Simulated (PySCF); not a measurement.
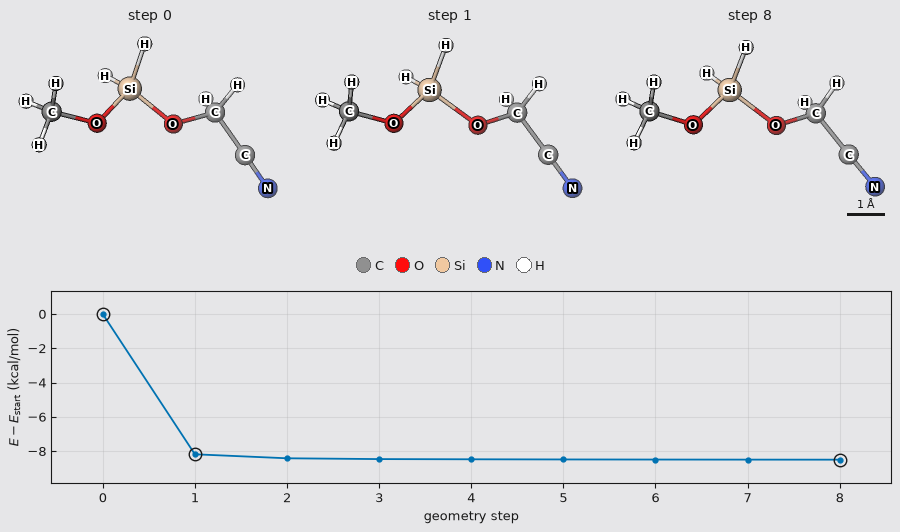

Frames of a relaxation of C3H7NO2Si, marked on the history of the run. The picture is a ball-and-stick view, seen at a tilt.

The start comes from GFN2-xTB. Its atoms were then displaced at random by about 0.01 Å.

Level of theory: PBE0-D3(BJ)/def2-SVP geometry optimisation, gas phase (PySCF 2.14.0, density-fitted response routines). 

### What happens along the run?

Over 8 geometry steps the energy falls by 8.49 kcal/mol. The N atom moves most after the best rigid fit: 0.21 Å. By element the largest moves are N 0.21 Å, H 0.20 Å, O 0.11 Å, C 0.10 Å, Si 0.08 Å. Among the contacts that change: O–Si 1.573 → 1.663 Å, H–Si 1.457 → 1.496 Å, C–O 1.424 → 1.388 Å, C–H 1.074 → 1.105 Å. Among the angles between lasting bonds that change: O–Si–O 98.3° → 104.0°, O–Si–H 112.9° → 109.5°, H–C–H 111.2° → 108.2°. From step 0 to 1: an H atom moves most (0.15 Å), energy −8.18 kcal/mol. From step 1 to 8: the N atom moves most (0.13 Å), energy −0.31 kcal/mol.

```json
{"step": "0", "E − E(0), kcal/mol": "0.00"}
{"step": "1", "E − E(0), kcal/mol": "-8.18"}
{"step": "2", "E − E(0), kcal/mol": "-8.41"}
{"step": "3", "E − E(0), kcal/mol": "-8.46"}
{"step": "4", "E − E(0), kcal/mol": "-8.47"}
{"step": "5", "E − E(0), kcal/mol": "-8.48"}
{"step": "6", "E − E(0), kcal/mol": "-8.49"}
{"step": "7", "E − E(0), kcal/mol": "-8.49"}
{"step": "8", "E − E(0), kcal/mol": "-8.49"}
```

Timing: the PBE0-D3(BJ)/def2-SVP geometry optimisation behind this (14 atoms in its input) took 1.9 min of wall time on one thread of Arm Neoverse N1, with a peak memory of 0.53 GiB. The host was shared, so the time is rough.
